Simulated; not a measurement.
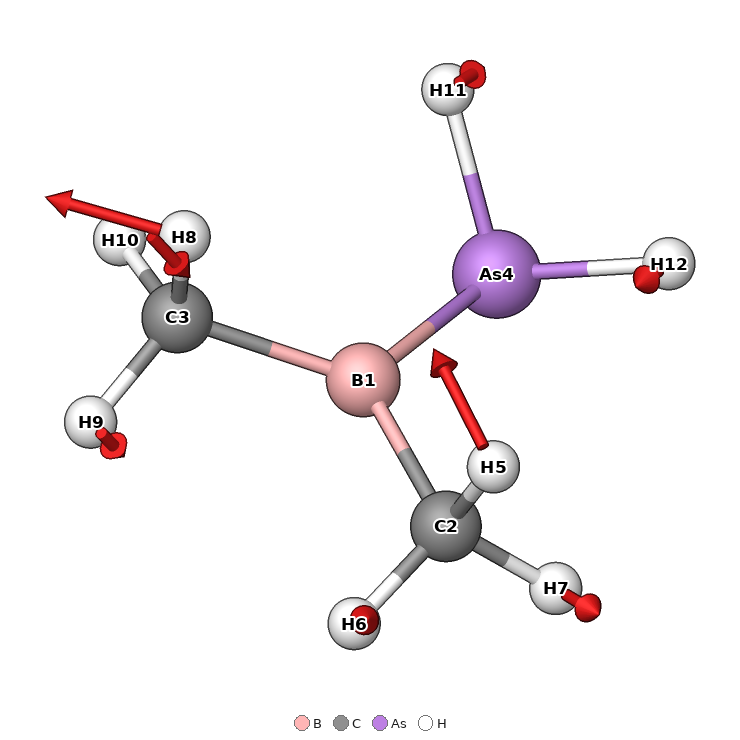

The arrows show one normal mode. Harmonic vibrations computed with RKS PBE0-D4/def2-TZVP at a stationary point of the same level. It is a saddle point of order 1.

**What kind of motion is it?**

Mostly B–C–H bending.

**At what wavenumber does it lie?**

667 cm⁻¹; it is mode 10 of 30 counted from the lowest.

The PBE0-D4/def2-TZVP vibrational analysis behind this (12 atoms in its input) needed 3.5 min (wall time) on 8 threads of Intel Xeon at 2.5 GHz. The host was shared with other jobs. The program was a development build.
